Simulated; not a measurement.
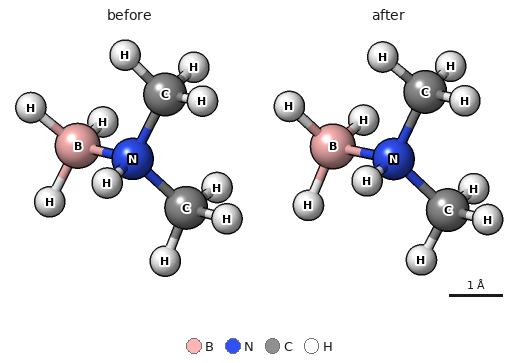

The structure of C₂H₁₀BN (coarse preliminary run) before (left) and after (right) a relaxation, at one scale.

Style: ball-and-stick. Shown at a tilt.

The start comes from a force field.

Computed with an electronic-structure code, RKS PBE-D4/def2-SVP.

Input file:
```yaml
crystal:
  periodic: [false, false, false]
  atoms:
    - {symbol: B, position_ang: [-0.765200, 0.381900, -1.120000]}
    - {symbol: N, position_ang: [0.343800, -0.011000, -0.200000]}
    - {symbol: C, position_ang: [0.456700, 0.930700, 0.912900]}
    - {symbol: C, position_ang: [0.204600, -1.365600, 0.294700]}
    - {symbol: H, position_ang: [-0.894400, -0.326300, -2.077000]}
    - {symbol: H, position_ang: [-1.850800, 0.442900, -0.541600]}
    - {symbol: H, position_ang: [-0.582800, 1.524900, -1.553400]}
    - {symbol: H, position_ang: [1.273900, 0.021900, -0.760600]}
    - {symbol: H, position_ang: [0.700000, 1.975400, 0.598900]}
    - {symbol: H, position_ang: [-0.428000, 0.951300, 1.577800]}
    - {symbol: H, position_ang: [1.337800, 0.634000, 1.590600]}
    - {symbol: H, position_ang: [-0.783800, -1.436000, 0.918600]}
    - {symbol: H, position_ang: [0.936200, -1.669400, 0.918700]}
    - {symbol: H, position_ang: [0.039100, -2.084100, -0.530800]}
basis:
  gaussian: {orbitals: def2-SVP}
hamiltonian: {xc: pbe, dispersion: d4}
relax: {f_tol: 0.03, max_steps: 200}
```

What changed between the two?

Over 5 geometry steps the energy falls by 0.733 eV. The largest force component goes from 5 to 0.0065 eV/Å. B1 moves most after the best rigid fit: 0.13 Å. Largest moves by element: B 0.13 Å, H 0.09 Å, C 0.08 Å, N 0.04 Å. Near-neighbour distances that change, for instance: B1–N2 1.494 → 1.640 Å, C4–H13 1.008 → 1.110 Å, C4–H12 1.171 → 1.106 Å, N2–H8 1.086 → 1.031 Å. Among the angles between lasting bonds that change: N2–B1–H5 114.6° → 105.6°, H6–B1–H7 104.4° → 113.1°, N2–B1–H6 112.2° → 105.7°.

A run of the calculation behind this (14 atoms in its input) took 8 s (wall time) on 4 threads of Arm Neoverse V1. Launch command: `dft run in.yaml --threads 4 --pin off --events-out ev --progress --plain --max-ram 10444MiB`. The host was shared with other jobs. The program was a development build.
